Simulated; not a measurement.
# Simulated STM of Cr monolayer on Al(100), started ferromagnetic

What would an STM show on Cr monolayer on Al(100), started ferromagnetic at several biases?

Method: plane-wave DFT, PBE, built-in PAW, in the first sound run; inputs show where later runs differ.

In doubt: warnings of the run leave room for a lower electronic state, so energies may not be the lowest and differences between runs may mislead.

## Step 1: The starting structure

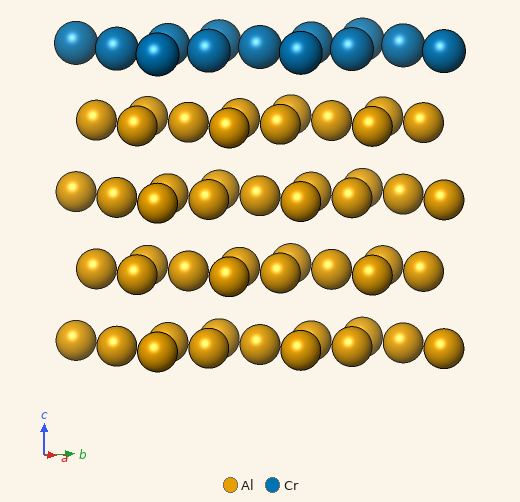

Start, viewed from the side, with the c axis up; aluminium orange, chromium blue. 2×2×1 cells are drawn. Some periodic images of atoms are drawn too.

The cell holds 10 atoms: 8 Al and 2 Cr. Its edges and angles: a = 4.050 Å, b = 4.050 Å, c = 25.100 Å, α = 90.0°, β = 90.0°, γ = 90.0°. Vacuum lies along c.

## Step 2: Relaxing the slab

The structure is relaxed first, because levels and dipoles at a surface follow the positions of the outer atoms.

input.yaml

```yaml
crystal:
  lattice:
    - [4.05, 0.0, 0.0]
    - [0.0, 4.05, 0.0]
    - [0.0, 0.0, 25.1]
  atoms:
    - { symbol: Al, position: [0.0, 0.0, 0.3386454183] }
    - { symbol: Al, position: [0.5, 0.5, 0.3386454183] }
    - { symbol: Al, position: [0.0, 0.5, 0.4193227092] }
    - { symbol: Al, position: [0.5, 0.0, 0.4193227092] }
    - { symbol: Al, position: [0.0, 0.0, 0.5] }
    - { symbol: Al, position: [0.5, 0.5, 0.5] }
    - { symbol: Al, position: [0.0, 0.5, 0.5806772908] }
    - { symbol: Al, position: [0.5, 0.0, 0.5806772908] }
    - { symbol: Cr, position: [0.0, 0.0, 0.6613545817], spin: 3.0 }
    - { symbol: Cr, position: [0.5, 0.5, 0.6613545817], spin: 3.0 }
magnetization:
  spin_polarized: true
kpoints:
  mp_grid: { grid: [7, 7, 1] }
hamiltonian:
  xc: pbe
scf:
  occupations: { method: fermi_dirac, width: 0.1 }
  convergence: { dr2_threshold: 1.0e-08 }
efield:
  axis: 3
  dipole_correction: true
  ramp_position: 0.97
  ramp_width: 0.06
relax:
  f_tol: 0.015
  max_steps: 90
  constraints: [{ sites: [0, 1, 2, 3] }]
output:
  write_potential: true
  write_density: true
  volumetric_format: npy
```

On the command line:

```console
$ dft run input.yaml --threads 2 --pin off --max-ram 3072MiB --backend cpu --events-out ev --progress --plain --runs-dir out
```

Numbers of over 12 decimals in the logs are rounded to 6 here.

The log of the run:

```text
Engine: dft, aarch64-unknown-linux-gnu
Pseudopotentials: kind: paw
Pseudopotential: Al, paw, valence charge 3, recommended cutoff 420 eV (normal), Al.paw
Pseudopotential: Cr, paw, valence charge 14, recommended cutoff 420 eV (normal), Cr.paw
Functional definition: PBE
  parameter kappa = 0.804
  parameter beta = 0.066725
  exchange = pbe_x(kappa = kappa, mu = beta*pi^2/3)
  correlation = pbe_c(beta = beta)
Crystal: 10 atoms, lattice volume = 411.703 Å³
Basis set: ecut = 420 eV, 8099 PW (Γ), exchange–correlation on 60×60×360 points (8 copies of the dense FFT grid, shifted against one another)
Bands: 39, of which v1, the nominal top of the filled ones, is band 26 counted from 1 (25 counted from 0)
Symmetry: 16 space group operations
k-points: 10 of 49
Non-local potential: Al, projectors of the file, l = 0: 2, l = 1: 2, l = 2: 1
Non-local potential: Cr, projectors of the file, l = 0: 3, l = 1: 2, l = 2: 3, l = 3: 1
PAW form: soft (Blöchl's): semilocal exchange-correlation on the pseudo side does not see the compensation charge
PAW one-centre angular grid: Al, 110 points (default); XC on 64 Gauss nodes
PAW one-centre angular grid: Cr, 590 points (default); XC on 64 Gauss nodes
Initial density: superposition of atomic densities (neutral atoms: chi_scale 0, normalization atom)
Starting moments: Σ|m| = 6 μB on 2 of 10 sites
Initial wavefunctions: pseudopotential atomic-orbital guess
Functional: x = pbe(κ = 0.804, μ = 0.219515), c = pbe(β = 0.066725)
SCF iter   1: F=—  HF=-11052.519464 eV  |F-HF|=—  |Δ(HF+E_count)|=         —  Δρ=2.70e-2 (↑2.70e-2 ↓2.53e-2)  dr2=4.18e1  dr2_m=3.65e-2  M=6.103 μB ∫|m|=6.317 μB  β_m=1.00  ethr=3.10e-3  p=-0.000 e·Å  D=-7.62e-8 V/Å  ΔV_dip=0.00 eV  dr2_dipole=3.52e0  V_vac-E_F(+/−)=6.39/6.39 eV  ⟨swp⟩=9.5  Hψ=4210  notcnv=0
Mixer restart at iter 1: flushing history
efield: sawtooth ramp at fractional position 0.9700 (set: `efield.ramp_position`, or a place that a band, a saddle search or an elastic batch's reference lends), width 0.0600; the density the first Hamiltonian is built on has a dipole p = -0.000 e·Å; the dipole correction subtracts the counter field D = -7.62e-8 V/Å, which shifts the + side's vacuum level by +0.00 eV against the − side's; the planar-averaged density in the ramp window peaks in size at 5.2e-6 e/Å³
preconditioner: auto → LDOS  [metal: Δε(μ)=0.017 eV  Ē_g=5.417 eV  σ=0.100 eV  W_gap=0.04  n_scr=50 (ndim 8)  ℏωp=11.0 eV  f_vac=0.488  D(μ)=9.33/eV (n_scr^D=60)]
spin=Collinear: LDOS preconditioning applied to the charge; magnetization (m = ρ↑ − ρ↓) channel mixes plain (no charge-response kernel on spin).
SCF iter   2: F=—  HF=-11051.115268 eV  |F-HF|=—  |Δ(HF+E_count)|=    1.40e0  Δρ=1.88e-2 (↑9.44e-3 ↓1.88e-2)  dr2=1.65e1  dr2_m=1.18e-1  M=6.372 μB ∫|m|=6.741 μB  β_m=0.48  ethr=3.10e-3  p=0.006 e·Å  D=2.49e-3 V/Å  ΔV_dip=-0.06 eV  dr2_dipole=1.65e0  V_vac-E_F(+/−)=5.59/5.65 eV  ⟨swp⟩=4.1  Hψ=1799  notcnv=0  defer=5
density mixer auto → msr1: a metal under ldos (density of states about μ 1.76 of a free-electron gas's, 50 screened modes)
SCF iter   3: F=—  HF=-11050.711636 eV  |F-HF|=—  |Δ(HF+E_count)|=   4.04e-1  Δρ=8.22e-3 (↑7.97e-3 ↓8.22e-3)  dr2=1.26e-1  dr2_m=2.29e-1  M=6.790 μB ∫|m|=7.340 μB  β_m=0.64  ethr=3.10e-3  p=0.034 e·Å  D=1.48e-2 V/Å  ΔV_dip=-0.37 eV  dr2_dipole=1.49e-4  V_vac-E_F(+/−)=4.11/4.49 eV  ⟨swp⟩=4.1  Hψ=1721  notcnv=0  defer=2
SCF iter   4: F=—  HF=-11051.359809 eV  |F-HF|=—  |Δ(HF+E_count)|=         —  Δρ=1.83e-2 (↑1.83e-2 ↓1.35e-2)  dr2=2.31e-1  dr2_m=9.30e-1  M=8.093 μB ∫|m|=8.607 μB  β_m=1.00  ethr=2.43e-4  p=0.031 e·Å  D=1.34e-2 V/Å  ΔV_dip=-0.34 eV  dr2_dipole=2.18e-2  V_vac-E_F(+/−)=4.05/4.39 eV  ⟨swp⟩=2.8  Hψ=1574  notcnv=0  κ⁻¹=3.3e-3(r=2)
SCF iter   5: F=—  HF=-11051.146410 eV  |F-HF|=—  |Δ(HF+E_count)|=   2.13e-1  Δρ=6.92e-3 (↑6.92e-3 ↓2.09e-3)  dr2=3.57e-1  dr2_m=2.49e-2  M=8.183 μB ∫|m|=8.707 μB  β_m=0.64  ethr=9.62e-5  p=0.021 e·Å  D=9.39e-3 V/Å  ΔV_dip=-0.24 eV  dr2_dipole=3.10e-2  V_vac-E_F(+/−)=4.18/4.41 eV  ⟨swp⟩=2.8  Hψ=1569  notcnv=0
SCF iter   6: F=—  HF=-11051.109234 eV  |F-HF|=—  |Δ(HF+E_count)|=   3.72e-2  Δρ=2.81e-3 (↑2.81e-3 ↓1.75e-3)  dr2=2.16e-2  dr2_m=1.87e-2  M=7.969 μB ∫|m|=8.510 μB  β_m=0.68  ethr=9.62e-5  p=0.026 e·Å  D=1.13e-2 V/Å  ΔV_dip=-0.28 eV  dr2_dipole=1.44e-3  V_vac-E_F(+/−)=4.16/4.44 eV  ⟨swp⟩=2.5  Hψ=1700  notcnv=0  defer=2
SCF iter   7: F=—  HF=-11051.107801 eV  |F-HF|=—  |Δ(HF+E_count)|=   1.43e-3  Δρ=7.66e-4 (↑7.66e-4 ↓2.69e-4)  dr2=3.95e-3  dr2_m=6.50e-4  M=7.986 μB ∫|m|=8.543 μB  β_m=0.69  ethr=4.15e-5  p=0.027 e·Å  D=1.18e-2 V/Å  ΔV_dip=-0.30 eV  dr2_dipole=4.25e-4  V_vac-E_F(+/−)=4.05/4.35 eV  ⟨swp⟩=2.2  Hψ=1104  notcnv=0  defer=2
SCF iter   8: F=—  HF=-11051.107280 eV  |F-HF|=—  |Δ(HF+E_count)|=   5.21e-4  Δρ=3.38e-4 (↑3.38e-4 ↓2.17e-4)  dr2=1.60e-4  dr2_m=2.74e-4  M=8.017 μB ∫|m|=8.576 μB  β_m=0.79  ethr=7.59e-6  p=0.027 e·Å  D=1.20e-2 V/Å  ΔV_dip=-0.30 eV  dr2_dipole=1.46e-5  V_vac-E_F(+/−)=4.03/4.33 eV  ⟨swp⟩=2.7  Hψ=1384  notcnv=0  defer=3
SCF iter   9: F=—  HF=-11051.107366 eV  |F-HF|=—  |Δ(HF+E_count)|=   8.61e-5  Δρ=9.31e-5 (↑9.31e-5 ↓6.15e-5)  dr2=1.07e-4  dr2_m=1.75e-5  M=8.021 μB ∫|m|=8.581 μB  β_m=0.77  ethr=3.07e-7  p=0.027 e·Å  D=1.20e-2 V/Å  ΔV_dip=-0.30 eV  dr2_dipole=4.08e-5  V_vac-E_F(+/−)=4.02/4.33 eV  ⟨swp⟩=2.5  Hψ=1238  notcnv=0  defer=3
SCF iter  10: F=—  HF=-11051.107374 eV  |F-HF|=—  |Δ(HF+E_count)|=   7.75e-6  Δρ=3.95e-5 (↑3.95e-5 ↓2.15e-5)  dr2=3.32e-5  dr2_m=2.93e-6  M=8.022 μB ∫|m|=8.582 μB  β_m=0.86  ethr=2.07e-7  p=0.028 e·Å  D=1.23e-2 V/Å  ΔV_dip=-0.31 eV  dr2_dipole=1.62e-5  V_vac-E_F(+/−)=4.02/4.33 eV  ⟨swp⟩=1.9  Hψ=1022  notcnv=0  defer=3
SCF iter  11: F=—  HF=-11051.107382 eV  |F-HF|=—  |Δ(HF+E_count)|=   8.35e-6  Δρ=8.19e-6 (↑8.19e-6 ↓7.08e-6)  dr2=1.82e-6  dr2_m=1.44e-7  M=8.025 μB ∫|m|=8.585 μB  β_m=0.82  ethr=6.39e-8  p=0.028 e·Å  D=1.24e-2 V/Å  ΔV_dip=-0.31 eV  dr2_dipole=6.33e-7  V_vac-E_F(+/−)=4.01/4.32 eV  ⟨swp⟩=2.1  Hψ=971  notcnv=0  defer=3
SCF iter  12: F=—  HF=-11051.107383 eV  |F-HF|=—  |Δ(HF+E_count)|=   9.85e-7  Δρ=5.93e-6 (↑5.93e-6 ↓1.52e-6)  dr2=4.83e-7  dr2_m=2.93e-8  M=8.026 μB ∫|m|=8.586 μB  β_m=0.91  ethr=3.50e-9  p=0.028 e·Å  D=1.24e-2 V/Å  ΔV_dip=-0.31 eV  dr2_dipole=9.07e-8  V_vac-E_F(+/−)=4.01/4.32 eV  ⟨swp⟩=2.5  Hψ=1220  notcnv=0  defer=3
[...]
density mixer auto → msr1: a metal under ldos (density of states about μ 1.47 of a free-electron gas's, 50 screened modes)
SCF iter   3: F=—  HF=-11051.348489 eV  |F-HF|=—  |Δ(HF+E_count)|=   5.17e-5  Δρ=7.50e-5 (↑7.50e-5 ↓7.05e-5)  dr2=3.90e-5  dr2_m=1.78e-5  M=7.300 μB ∫|m|=7.893 μB  β_m=0.65  ethr=4.76e-7  p=0.037 e·Å  D=1.62e-2 V/Å  ΔV_dip=-0.41 eV  dr2_dipole=1.05e-5  V_vac-E_F(+/−)=3.92/4.33 eV  ⟨swp⟩=2.0  Hψ=1045  notcnv=0  defer=4
SCF iter   4: F=—  HF=-11051.348505 eV  |F-HF|=—  |Δ(HF+E_count)|=   1.60e-5  Δρ=2.37e-5 (↑2.37e-5 ↓1.26e-5)  dr2=1.02e-5  dr2_m=2.65e-7  M=7.297 μB ∫|m|=7.890 μB  β_m=0.57  ethr=7.51e-8  p=0.037 e·Å  D=1.62e-2 V/Å  ΔV_dip=-0.41 eV  dr2_dipole=2.86e-6  V_vac-E_F(+/−)=3.92/4.33 eV  ⟨swp⟩=2.2  Hψ=1182  notcnv=0  defer=4
SCF iter   5: F=—  HF=-11051.348505 eV  |F-HF|=—  |Δ(HF+E_count)|=   2.38e-7  Δρ=1.10e-5 (↑5.64e-6 ↓1.10e-5)  dr2=3.14e-6  dr2_m=1.95e-7  M=7.296 μB ∫|m|=7.889 μB  β_m=0.78  ethr=1.96e-8  p=0.037 e·Å  D=1.62e-2 V/Å  ΔV_dip=-0.41 eV  dr2_dipole=1.36e-6  V_vac-E_F(+/−)=3.92/4.33 eV  ⟨swp⟩=2.1  Hψ=980  notcnv=0  defer=4
SCF iter   6: F=—  HF=-11051.348505 eV  |F-HF|=—  |Δ(HF+E_count)|=   1.20e-7  Δρ=3.43e-6 (↑3.43e-6 ↓2.30e-6)  dr2=1.14e-7  dr2_m=2.68e-8  M=7.295 μB ∫|m|=7.889 μB  β_m=0.83  ethr=6.04e-9  p=0.037 e·Å  D=1.62e-2 V/Å  ΔV_dip=-0.41 eV  dr2_dipole=5.25e-8  V_vac-E_F(+/−)=3.92/4.33 eV  ⟨swp⟩=1.2  Hψ=798  notcnv=0  defer=4
SCF iter   7: F=—  HF=-11051.348505 eV  |F-HF|=—  |Δ(HF+E_count)|=   1.09e-7  Δρ=9.74e-7 (↑9.74e-7 ↓4.83e-7)  dr2=1.44e-8  dr2_m=1.51e-9  M=7.295 μB ∫|m|=7.889 μB  β_m=0.80  ethr=2.20e-10  p=0.037 e·Å  D=1.62e-2 V/Å  ΔV_dip=-0.41 eV  dr2_dipole=4.20e-9  V_vac-E_F(+/−)=3.92/4.33 eV  ⟨swp⟩=3.0  Hψ=1565  notcnv=0  defer=4
SCF iter   8: F=—  HF=-11051.348505 eV  |F-HF|=—  |Δ(HF+E_count)|=   5.90e-9  Δρ=2.25e-7 (↑2.25e-7 ↓1.56e-7)  dr2=2.02e-9  dr2_m=8.24e-11  M=7.295 μB ∫|m|=7.889 μB  β_m=0.81  ethr=2.78e-11  p=0.037 e·Å  D=1.62e-2 V/Å  ΔV_dip=-0.41 eV  dr2_dipole=9.04e-10  V_vac-E_F(+/−)=3.92/4.33 eV  ⟨swp⟩=2.3  Hψ=1072  notcnv=0  defer=4
SCF iter   9: F=-11051.348505 eV  HF=-11051.348505 eV  |F-HF|=4.91e-9  |Δ(HF+E_count)|=   2.19e-9  Δρ=3.25e-7 (↑3.25e-7 ↓1.31e-7)  dr2=3.82e-9  dr2_m=4.89e-11  M=7.295 μB ∫|m|=7.889 μB  ethr=3.88e-12  p=0.037 e·Å  D=1.62e-2 V/Å  ΔV_dip=-0.41 eV  dr2_dipole=1.31e-9  V_vac-E_F(+/−)=3.92/4.33 eV  ⟨swp⟩=5.6  Hψ=4059  notcnv=0
SCF 4 converged in 9 iterations: F = -11051.348505 eV  dr2 = 3.82e-9
relax step   4: F+E_penalty+E_count = -11051.34850523 eV  Δ(F+E_penalty+E_count) = -2.942e-4 eV  max|allowed force component| = 2.324e-3 eV/Å  Δτ_max = 0.0081 Å  (9 SCF iters, accepted)
NSCF: frozen V_eff on 10 k-points
the band table was solved once a step of the walk had ended and its energy, with any forces and stress, was formed, with the checks that follow a solve (3748 applications of the Hamiltonian). They found nothing against the state; the energy, forces and stress were not computed again (output.eigenvalues in the input reference)
WARN: The output density's exchange-correlation potential varies sharply where the density is thin. Do not read a vacuum level from v_tot or v_xc, or from such a field of the output density. On a cell that repeats whose density bears no net charge and no dipole along the vacuum's axis use v_es (v_loc + v_h of the components); under efield.dipole_correction with no amplitude use v_es + v_field, which holds any externa [...]
WARN: an SCF from antiferromagnetic starting moments (0.00, 0.00, 0.00, 0.00, 0.00, 0.00, 0.00, 0.00, -3.33, 3.33 Bohr magnetons, atom by atom) was not made, by what the run has read of turns of its moments that order reads lower: the deck asks for what bars it, or types moments that do (magnetization.spin_polarized, in the input reference, names some of the keys), or the run goes by scf.lower_state_search: light, the default, which as a rule tries one only behind a close that has lost an order of both signs, or on which an open d or half-filled 4f shell of a PAW file has lost a moment that was set nearer to Hund's than to what is left; [rest of the remark cut]
SCF converged after 9 iterations
Magnetization: 7.2953 μB (29.6476 up, 22.3524 down)
Absolute magnetization: 7.8917 μB (∫|ρ↑−ρ↓|, with the PAW one-centre terms)
Spin contamination: 0.4902 ħ² per cell (⟨S²⟩ above its minimum at these occupations)
Per-site moments (μB) at R_I (Å): [(-0.00561034, 1.181310), (-0.00561034, 1.181310), (-0.00374326, 1.181310), (-0.00374326, 1.181310), (-0.00203981, 1.181310), (-0.00203981, 1.181310), (-0.059522, 1.096954), (-0.059522, 1.096954), (3.230331, 1.096954), (3.230331, 1.096954)]
Free energy (F): -11051.348505 eV
Harris-Foulkes:  -11051.348505 eV  (|F-HF|=4.91e-9)
Internal energy: -11051.128787 eV  (E = F + TS)
E sigma→0 (E₀):  -11051.238646 eV
Entropy (-TS):   -0.219718 eV (-21.972 meV/atom)
Fermi energy:    1.168195 eV
Dipole field:    D = 0.016178 V/Å  (p = 0.036807 e·Å, saw-weighted, corrected)
Work function:   Φ+ = 3.9205 eV   Φ− = 4.3265 eV
Levels:          The Fermi level and band energies are counted from a zero that moves with the ramp; work functions are not
--- Per-component energies (eV) ---
  E_band       = -848.413597
  E_kinetic    = 858.838525
  E_local      = -28959.177584  (includes V_loc(G=0)·N_el)
  E_nonlocal   = 253.384396
  E_hartree    = 14049.256498
  E_xc         = -588.564466
  E_vxc        = -576.168907  (∫ρ·V_xc dr)
  E_paw        = -6138.244340  (= ΣΔE_a)
  E_vpaw       = -522.413924  (= ΣTr[D̂ρ^β])
  E_aug_tail   = 0.000686  (compensation charges beyond the density's cutoff)
  E_efield     = 0.000298  (sawtooth field / dipole correction)
  E_vefield    = -1.378677  (∫n·V_field dr)
  E_ewald      = 9473.377201
  E_smearing   = -0.219718  (= −TS)
  E_closure    = 0.000000  (closes the sum)
  Σ components = -11051.348505   (vs F -11051.348505, Δ=0.00e0)
--- Forces (eV/Å), atoms counted from 1 ---
  atom   1  Al    -0.00000000     0.00000000    -0.12479330
  atom   2  Al    -0.00000000     0.00000000    -0.12479330
  atom   3  Al    -0.00000000     0.00000000     0.12453083
  atom   4  Al    -0.00000000     0.00000000     0.12453083
  atom   5  Al    -0.00000000     0.00000000     0.00065664
  atom   6  Al    -0.00000000    -0.00000000     0.00065664
  atom   7  Al    -0.00000000     0.00000000    -0.00232376
  atom   8  Al    -0.00000000    -0.00000000    -0.00232376
  atom   9  Cr     0.00000000     0.00000000     0.00194667
  atom  10  Cr     0.00000000     0.00000000     0.00194667
  max |Σ_I F_I| component: 3.41e-5 eV/Å
--- Band table (eV; the first three rows and the last of 20) ---
  k-point 0 ↑: bands = [... 22 lower, 0.2389, 0.3074, 0.4159, 0.4159, 0.5955, 0.5955, 1.2439, 1.5998, ... 9 higher]
  k-point 1 ↑: bands = [... 22 lower, -0.0380, 0.4524, 0.5113, 0.5526, 0.9175, 1.0499, 1.1486, 1.5064, ... 9 higher]
  k-point 2 ↑: bands = [... 22 lower, -0.1013, 0.2049, 0.2834, 0.7142, 0.8411, 0.9424, 1.1434, 1.1726, ... 9 higher]
  k-point 9 ↓: bands = [... 22 lower, 0.3032, 1.1261, 1.1723, 1.7562, 1.9941, 2.1080, 2.7548, 2.9441, ... 9 higher]
--- Relaxed structure (4 steps of the walk, 4 accepted, 0 SCFs on fresh bases) ---
  F+E_penalty+E_count = -11051.34850523 eV   max|allowed force component| = 2.324e-3 eV/Å
  atoms:
    - { symbol: Al, position: [0.0, 0.0, 0.3386454183] }
    - { symbol: Al, position: [0.5, 0.5, 0.3386454183] }
    - { symbol: Al, position: [0.0, 0.5, 0.419323] }
    - { symbol: Al, position: [0.5, 0.0, 0.419323] }
    - { symbol: Al, position: [0, 0, 0.501868] }
    - { symbol: Al, position: [0.5, 0.5, 0.501868] }
    - { symbol: Al, position: [0, 0.5, 0.585731] }
    - { symbol: Al, position: [0.5, 0, 0.585731] }
    - { symbol: Cr, position: [0, 0, 0.654405] }
    - { symbol: Cr, position: [0.5, 0.5, 0.654405] }
```

It took 5.7 min on 2 threads of Arm Neoverse N1, shared host; peak memory 0.72 GiB.

Relaxation path:

```tsv
step	energy less that of the first step (eV)	largest force component (eV/Å)
1	0.0000	0.7795
2	-0.2374	0.1138
3	-0.2408	0.0336
4	-0.2411	0.0023
```

The run keeps the 16 symmetry operations that it works with, so distortions that break them were not tested.

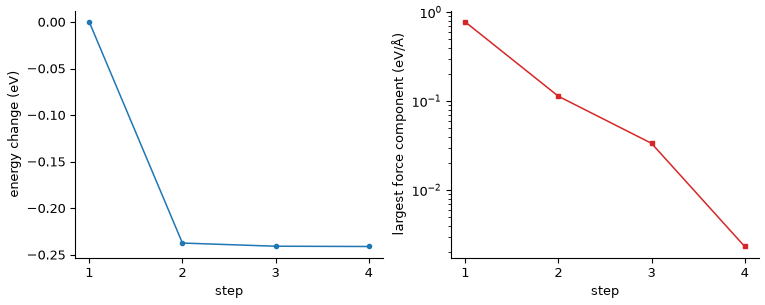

Energy and largest force along the relaxation.

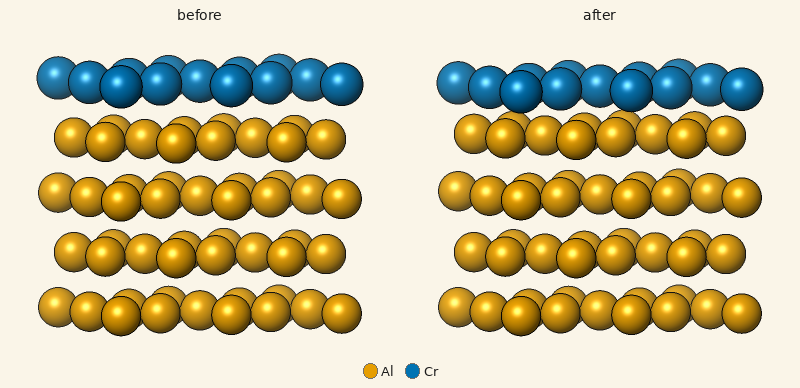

Before and after, at one scale.

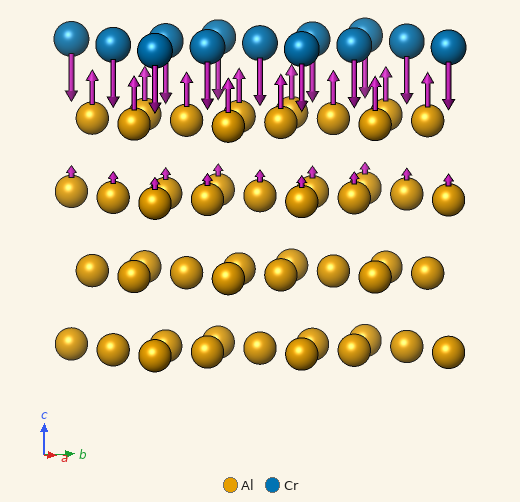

Displacements in the relaxation, exaggerated; the longest in the cell stands for 0.17 Å. 2×2×1 cells are drawn. Some periodic images of atoms are drawn too.

The atoms that moved most (Å):

```tsv
atom	dx	dy	dz	length
Cr10	0.000	0.000	-0.174	0.174
Cr9	0.000	0.000	-0.174	0.174
Al7	0.000	0.000	0.127	0.127
Al8	0.000	0.000	0.127	0.127
Al5	0.000	0.000	0.047	0.047
Al6	0.000	0.000	0.047	0.047
```

Numbers from this step:

```yaml
energy_at_zero_smearing: -11051.2386 eV
total_moment: 7.295 μB
work_function_upper_face: 3.920 eV
work_function_lower_face: 4.327 eV
dipole_along_the_normal: 0.03681 e·Å
step_between_the_vacuum_levels: -0.4061 eV
```

Site moment by atom:

```tsv
atom	site moment (μB)
Al1	-0.01
Al2	-0.01
Al3	0.00
Al4	0.00
Al5	0.00
Al6	0.00
Al7	-0.06
Al8	-0.06
Cr9	3.23
Cr10	3.23
```

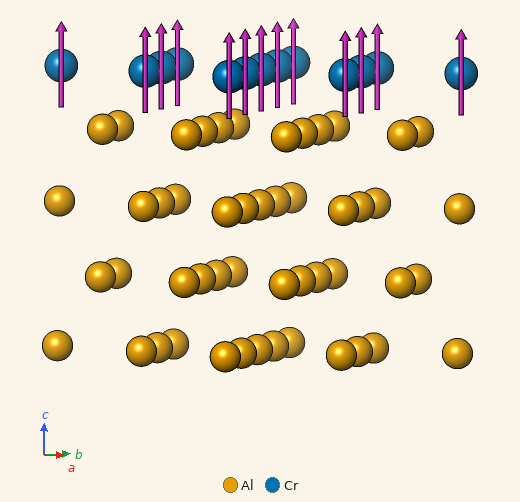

Site moment as arrows, the longest 3.23 μB. Up and down stand for the sign. Arrows give size and sign along the axis of quantisation, drawn up and down the page. 2×2×1 cells are drawn. Some periodic images of atoms are drawn too.

The relaxation took 4 steps and lowered the energy by 0.24 eV; the largest force on the free atoms ends at 0.0023 eV/Å.

The work function of the upper face is 3.92 eV.

(Part 1 of 3 ends here.)

[Logs are printed without paths, hosts, clocks, repeated set-up lines and the standing remarks that a program may print on its own settings, such as how far it seeks lower states.]

[Hosts, paths, dates, database ids (printed as entryN), source tags and the programs' standing remarks are cut or masked in the printed files.]
